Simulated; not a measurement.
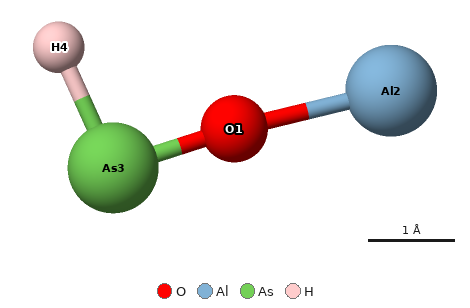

**Figure 1.** The structure (ball-and-stick view, seen on its broad side; atoms are numbered from 1 in the order of the input). Sticks mark near contacts.

# AlAsHO: a changed input and its effect

System: AlAsHO, multiplicity 2.
Method of run A: UKS B3LYP-D4/def2-TZVP.

Text and figures count atoms from 1; the logs count them from 0 in places.

**Input, run A**
```yaml
crystal:
  periodic: [false, false, false]
  atoms:
    - { symbol: O, position_ang: [0.360384, 0.051022, 0.495451] }
    - { symbol: Al, position_ang: [0.74395, -0.436421, 2.286066] }
    - { symbol: As, position_ang: [0.146586, 0.499439, -0.914598] }
    - { symbol: H, position_ang: [-1.131293, -0.333252, -1.151797] }
magnetization:
  spin_polarized: true
  initial_magnetization: 1
basis:
  gaussian: { orbitals: def2-TZVP }
hamiltonian:
  xc: { name: B3LYP }
  dispersion: d4
output:
  forces: true
```

Launched with:
```bash
dft run input.yaml --threads 1 --pin off --max-ram 2560MiB --backend cpu --events-out ev --progress --plain --runs-dir out
```

Hardware: 1 thread of Arm Neoverse V1, 24 GiB of memory available, shared host.

**Output (run A)**
```
Engine: dft, aarch64-unknown-linux-gnu
Functional definition: B3LYP
  parameter a0 = 0.2
  parameter ax = 0.72
  parameter ac = 0.81
  exchange = (1 - a0 - ax)*slater_x + ax*b88_x + a0*exact_x
  correlation = (1 - ac)*vwn_rpa_c + ac*lyp_c
870 factors; their error is unknown
mean field evaluation 1: about -69495.6568 eV, gradient 4.7e1 eV
mean field evaluation 2: about -69412.8232 eV, gradient 1.3e2 eV
mean field evaluation 4: about -69502.6490 eV, gradient 7.7e0 eV
mean field evaluation 8: about -69503.0134 eV, gradient 2.4e-1 eV
mean field evaluation 16: about -69503.0135 eV, gradient 7.9e-5 eV
mean field -69503.01352456 eV, -2554.1886361930 hartree, gradient 7.9e-5 eV, S^2 0.753054; 0 other end points of the search recorded, 0 dependent functions left out
the calculation of the forces begins
reference -69503.01373783 eV, -2554.1886440305 hartree; 28, 27 occupied and 94, 95 virtual orbitals, 870 factors
Total energy: -69503.19584603 eV, -2554.1953363833 hartree
Atom 0 at     0.360384     0.051022     0.495451 Å, force     2.942482    -4.840147    16.302331 eV/Å
Atom 1 at     0.743950    -0.436421     2.286066 Å, force    -0.431370     0.539058    -1.992507 eV/Å
Atom 2 at     0.146586     0.499439    -0.914598 Å, force    -2.154014     4.374958   -13.873222 eV/Å
Atom 3 at    -1.131293    -0.333252    -1.151797 Å, force    -0.357098    -0.073869    -0.436602 eV/Å
Dipole moment:     0.128261    -0.141547     0.548742 e Å
```

For run B the input was changed thus:
```diff
-    - { symbol: Al, position_ang: [0.74395, -0.436421, 2.286066] }
-    - { symbol: As, position_ang: [0.146586, 0.499439, -0.914598] }
-    - { symbol: H, position_ang: [-1.131293, -0.333252, -1.151797] }
+    - { symbol: Al, position_ang: [0.6642, -0.335074, 1.913769] }
+    - { symbol: As, position_ang: [0.088095, 0.622116, -1.300357] }
+    - { symbol: H, position_ang: [-1.189783, -0.210575, -1.537556] }
```

Predict how the results change.

With the same method and basis, run B lies 24.2 kcal/mol lower. The largest force goes from 17.258 to 10.490 eV/Å.

**Output (run B)**
```
Engine: dft, aarch64-unknown-linux-gnu
Functional definition: B3LYP
  parameter a0 = 0.2
  parameter ax = 0.72
  parameter ac = 0.81
  exchange = (1 - a0 - ax)*slater_x + ax*b88_x + a0*exact_x
  correlation = (1 - ac)*vwn_rpa_c + ac*lyp_c
870 factors; their error is unknown
mean field evaluation 1: about -69495.2400 eV, gradient 5.1e1 eV
mean field evaluation 2: about -69407.9252 eV, gradient 1.3e2 eV
mean field evaluation 4: about -69503.7635 eV, gradient 4.3e0 eV
mean field evaluation 8: about -69504.0627 eV, gradient 2.3e-1 eV
mean field evaluation 16: about -69504.0628 eV, gradient 3.1e-5 eV
mean field -69504.06276662 eV, -2554.2271951273 hartree, gradient 3.1e-5 eV, S^2 0.753281; 0 other end points of the search recorded, 0 dependent functions left out
the calculation of the forces begins
reference -69504.06298142 eV, -2554.2272030213 hartree; 28, 27 occupied and 94, 95 virtual orbitals, 870 factors
Total energy: -69504.24501026 eV, -2554.2338924577 hartree
Atom 0 at     0.360384     0.051022     0.495451 Å, force    -2.078361     2.731418    -9.912644 eV/Å
Atom 1 at     0.664200    -0.335074     1.913769 Å, force     1.735462    -2.223991     8.144916 eV/Å
Atom 2 at     0.088095     0.622116    -1.300357 Å, force     0.252326    -0.516918     1.635437 eV/Å
Atom 3 at    -1.189783    -0.210575    -1.537556 Å, force     0.090573     0.009492     0.132290 eV/Å
Dipole moment:    -0.094755     0.087502    -0.365575 e Å
```

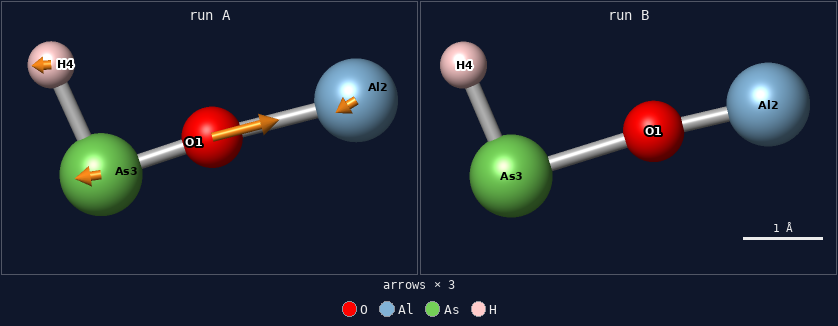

**Figure 2.** The two input geometries at one scale (ball-and-stick view, seen on its broad side). The orange arrows on the first give the shifts of the atoms after the best rigid fit, magnified 3 times. The largest move after the best rigid fit is that of O1, 0.30 Å. By element the largest moves are O 0.30 Å, As 0.12 Å, Al 0.10 Å, H 0.08 Å. Among the contacts that change: O1–As3 1.495 → 1.904 Å, O1–Al2 1.895 → 1.501 Å.

**The two runs side by side**

| quantity | run A | run B |
| --- | --- | --- |
| outcome | converged | converged |
| total energy (hartree) | −2554.195336 | −2554.233892 |
| ⟨S²⟩ | 0.753 | 0.753 |
| largest force (eV/Å) | 17.258 | 10.490 |
| basis functions | 122 | 122 |
| wall time (shared host) | 7.5 s | 7.2 s |
